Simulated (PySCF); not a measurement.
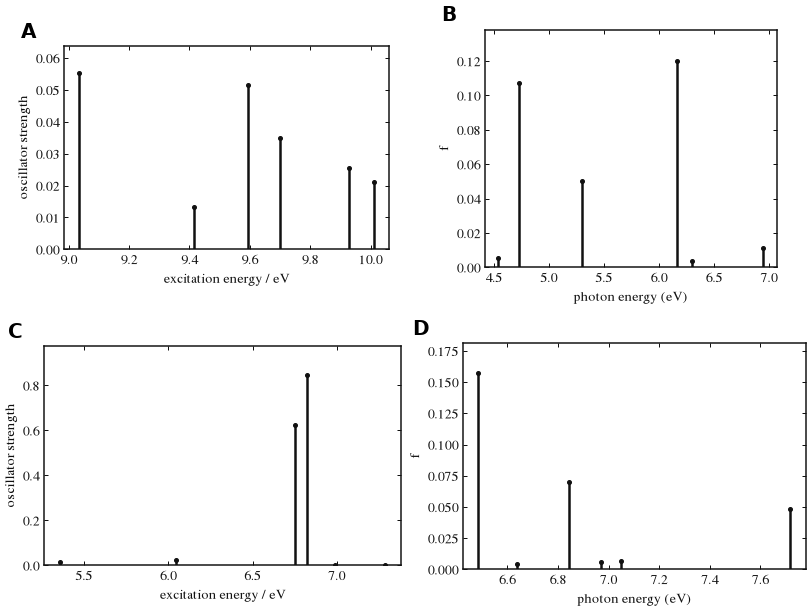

Vertical TDDFT excitations, CAM-B3LYP/def2-SVPD (IEF-PCM chloroform), PySCF, at a PBE0-D3(BJ)/def2-SVP geometry (no frequency check). Each panel shows the lowest singlet states that were computed.

**Pair each panel with its molecule.**
1. C₅H₁₀N₃⁺, SMILES Cc1nn(C)cc1[NH3+]
2. C₈H₁₀O, SMILES CC(=O)[C@@H]1C=CC=C1C
3. C₇H₇F (3-methyl-1-fluorobenzene), SMILES Cc1cccc(F)c1
4. C₄H₈F₂ ((CH3)2CHCHF2), SMILES CC(C)C(F)F

A: 4 (S1 at 9.03 eV, brightest at 9.03 eV)
B: 2 (S1 at 4.54 eV, brightest at 6.16 eV)
C: 3 (S1 at 5.36 eV, brightest at 6.82 eV)
D: 1 (S1 at 6.49 eV, brightest at 6.49 eV)

Limits of at least one run: core orbitals are frozen in the response; one conformer of a flexible molecule.

Timing: 4 timed runs behind this (TDDFT CAM-B3LYP/def2-SVPD; inputs of 14 to 19 atoms) took 26 s to 2 min of wall time each, on one thread (processor not recorded).
